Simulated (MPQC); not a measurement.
# One shape, several levels: BF3 (boron trifluoride)

Aim: a comparison of 5 runs (HF/STO-3G, HF/3-21G, HF/def2-SVP, HF/def2-TZVP, PBE0/def2-SVP) of BF3 (boron trifluoride). 

Program for the calculation: MPQC 2.3.1.

**1. The molecule**

BF3 has 4 atoms, charge 0, and is taken as a singlet. SMILES: `FB(F)F`. Geometry: relaxed at GFN2-xTB.

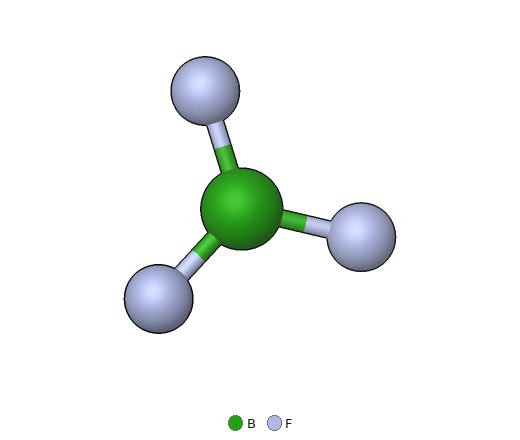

The structure, seen from a chosen angle (boron green, fluorine light blue).

**2. Energy and forces at HF/STO-3G (run 1)**

File mol.in:

```
% BF3
molecule<Molecule>: (
    symmetry = c1
    unit = angstrom
    { atoms geometry } = {
        B  [ 0.000110     0.000040    -0.000210 ]
        F  [ 1.300290    -0.027650     0.013460 ]
        F  [ -0.626240     1.139760    -0.017260 ]
        F  [ -0.674160    -1.112140     0.004010 ]
    }
)
basis<GaussianBasisSet>: (
    name = "STO-3G"
    molecule = $:molecule
    basisdir = "."
    puream = yes
)
mpqc: (
    checkpoint = no
    savestate = no
    restart = no
    do_energy = yes
    do_gradient = yes
    optimize = no
    mole<CLHF>: (
        molecule = $:molecule
        basis = $:basis
        total_charge = 0
        memory = 1000000000
        print_evals = yes
        print_npa = yes
        maxiter = 120
        value_accuracy = 1e-08
        guess_wavefunction<CLHF>: (
            molecule = $:molecule
            total_charge = 0
            memory = 1000000000
            value_accuracy = 1e-3
            basis<GaussianBasisSet>: (
                name = "STO-3G"
                molecule = $:molecule
            )
        )
    )
)
```

The basis set STO-3G is read from a file made from the Basis Set Exchange's data (not shown).

The run is started by

```console
$ mpqc mol.in > mol.out
```

The program printed:

```text
MPQC: Massively Parallel Quantum Chemistry
[...]
      CLSCF::init: total charge = 0
[...]
      nbasis = 20
[...]
      iter     1 energy = -317.6434629223 delta = 5.07609e-01
[...]
  LUMO is    17   A =   0.347839
  total scf energy = -318.6616845475
[...]
Value of the MolecularEnergy: -318.6616845475
  Gradient of the MolecularEnergy:
      1    0.0001188759
      2    0.0000310667
      3   -0.0000883228
      4   -0.0110174428
      5    0.0002117522
      6   -0.0000835040
      7    0.0052368213
      8   -0.0096481333
      9    0.0001757964
     10    0.0056617455
     11    0.0094053144
     12   -0.0000039696
[...]
      symmetry = c1
[...]
```

Run time: 0.18 s. Hardware: 1 thread of Arm Neoverse V2, shared host.

**3. Energy and forces at HF/3-21G (run 2)**

File mol.in:

```
molecule<Molecule>: (
  symmetry = c1
  unit = bohr
  { atoms geometry } = {
    B  [ 0.00020787 0.00007559 -0.00039684 ]
    F  [ 2.45719198 -0.05225093 0.02543571 ]
    F  [ -1.18342209 2.15383425 -0.03261667 ]
    F  [ -1.27397776 -2.10164001 0.00757780 ]
  }
)
basis<GaussianBasisSet>: (
  name = "3-21G"
  molecule = $:molecule
  basisdir = "."
  puream = yes
)
mpqc: (
  checkpoint = no
  savestate = no
  restart = no
  do_energy = yes
  do_gradient = yes
  optimize = no
  mole<CLHF>: (
    molecule = $:molecule
    basis = $:basis
    total_charge = 0
    memory = 1000000000
    print_evals = yes
    print_npa = yes
    maxiter = 120
    value_accuracy = 1e-08
    guess_wavefunction<CLHF>: (
      molecule = $:molecule
      total_charge = 0
      memory = 1000000000
      value_accuracy = 1e-3
      basis<GaussianBasisSet>: (
        name = "3-21G"
        molecule = $:molecule
      )
    )
  )
)
```

The basis set 3-21G is read from a file made from the Basis Set Exchange's data (not shown).

The run is started by

```console
$ mpqc mol.in > mol.out
```

The program printed:

```text
MPQC: Massively Parallel Quantum Chemistry
[...]
      CLSCF::init: total charge = 0
[...]
      nbasis = 36
[...]
      iter     1 energy = -317.7807650036 delta = 2.09491e-01
[...]
  LUMO is    17   A =   0.193334
  total scf energy = -321.4629869510
[...]
Value of the MolecularEnergy: -321.4629869510
  Gradient of the MolecularEnergy:
      1    0.0001115255
      2    0.0000268812
      3   -0.0000729875
      4   -0.0371579279
      5    0.0007693615
      6   -0.0003578253
      7    0.0178295739
      8   -0.0325571420
      9    0.0005190642
     10    0.0192168285
     11    0.0317608993
     12   -0.0000882513
[...]
      symmetry = c1
[...]
```

Wall time 0.32 s (1 thread of Arm Neoverse V2, shared host).

Runs 3 to 4 aren't shown in full; the table further down has their settings and results.

**4. Energy and gradient at PBE0/def2-SVP (run 5)**

File input.in:

```
% emacs should use -*- KeyVal -*- mode
molecule<Molecule>: (
  symmetry = c1
  unit = bohr
  { atoms geometry } = {
    B  [ 0.00020787     0.00007559    -0.00039684 ]
    F  [ 2.45719198    -0.05225093     0.02543571 ]
    F  [ -1.18342209     2.15383425    -0.03261667 ]
    F  [ -1.27397776    -2.10164001     0.00757780 ]
  }
)
basis<GaussianBasisSet>: (
  name = "def2-SVP"
  molecule = $:molecule
  basisdir = "."
  puream = yes
)
mpqc: (
  checkpoint = no
  savestate = no
  restart = no
  do_energy = yes
  do_gradient = yes
  optimize = no
  mole<CLKS>: (
    molecule = $:molecule
    basis = $:basis
    total_charge = 0
    memory = 1000000000
    print_evals = yes
    print_npa = yes
    maxiter = 120
    value_accuracy = 1e-08
    functional<SumDenFunctional>: (
      a0 = 0.25
      coefs = [ 0.75 1 ]
      funcs: [ <PBEXFunctional>: () <PBECFunctional>: () ]
    )
    integrator<RadialAngularIntegrator>: ( grid = xfine )
    guess_wavefunction<CLHF>: (
      molecule = $:molecule
      total_charge = 0
      memory = 1000000000
      value_accuracy = 1e-3
      basis<GaussianBasisSet>: (
        name = "STO-2G"
        molecule = $:molecule
      )
    )
  )
)
```

The basis set def2-SVP is read from a file made from the Basis Set Exchange's data (not shown).

The run is started by

```console
$ mpqc -o input.out input.in
```

The program printed:

```text
MPQC: Massively Parallel Quantum Chemistry
[...]
      CLSCF::init: total charge = 0
[...]
      nbasis = 20
[...]
      iter     1 energy = -308.1064632452 delta = 5.07963e-01
[...]
  Integrated electron density error = -0.003612578793
  iter     1 energy = -323.4662413272 delta = 1.52381e-01
  Integrated electron density error = -0.001309145929
  iter     2 energy = -323.8418430031 delta = 3.57674e-02
[...]
  Integrated electron density error = -0.000005478580
  iter    10 energy = -323.9933557233 delta = 7.65114e-08
  Integrated electron density error = -0.000005478579
  iter    11 energy = -323.9933557233 delta = 2.41619e-08
  Integrated electron density error = -0.000005478579
  iter    12 energy = -323.9933557233 delta = 1.01803e-08
[...]
  LUMO is    17   A =   0.041474
  total scf energy = -323.9933557233
[...]
  Integrated electron density error = -0.000005480930
  Total Gradient:
[...]
Value of the MolecularEnergy: -323.9933557233
  Gradient of the MolecularEnergy:
      1    0.0000874833
      2    0.0000390166
      3   -0.0000798311
      4   -0.0110654841
      5    0.0002199259
      6   -0.0000894018
      7    0.0052919099
      8   -0.0096986549
      9    0.0001726085
     10    0.0056860909
     11    0.0094397124
     12   -0.0000033756
[...]
        symmetry = c1
[...]
```

It took 14 s on 1 thread of Arm Neoverse V2, shared host; peak memory 0.14 GiB.

**5. Overview of the runs**

```tsv
run	level	starting guess	integration grid	energy (Eh)	HOMO energy (eV)	LUMO energy (eV)	HOMO–LUMO gap (eV)	wall time
1	HF/STO-3G	STO-3G	–	-318.661685	-13.06	9.47	22.53	0.18 s
2	HF/3-21G	3-21G	–	-321.462987	-17.63	5.26	22.89	0.32 s
3	HF/def2-SVP	STO-3G	–	-322.936338	-17.98	4.78	22.76	1.6 s
4	HF/def2-TZVP	huckel STO-3G	–	-323.344699	-18.03	2.76	20.79	29 s
5	PBE0/def2-SVP	STO-2G	xfine	-323.993356	-11.98	1.13	13.11	14 s
```

**6. Outcome**

| quantity | value |
| --- | --- |
| run 5: total energy | -323.99336 Eh |
| run 5: HOMO energy | -11.98 eV |
| run 5: LUMO energy | 1.13 eV |
| run 5: HOMO–LUMO gap | 13.11 eV |
| run 5: largest force on an atom | 0.569 eV/Å |

**Reading.** The HOMO–LUMO gap runs from 13.11 eV (PBE0/def2-SVP) to 22.89 eV (HF/3-21G). The two ends differ in method and basis. In run 1 the basis is minimal, so the values are rough. All runs together took 44 s, the longest 29 s.
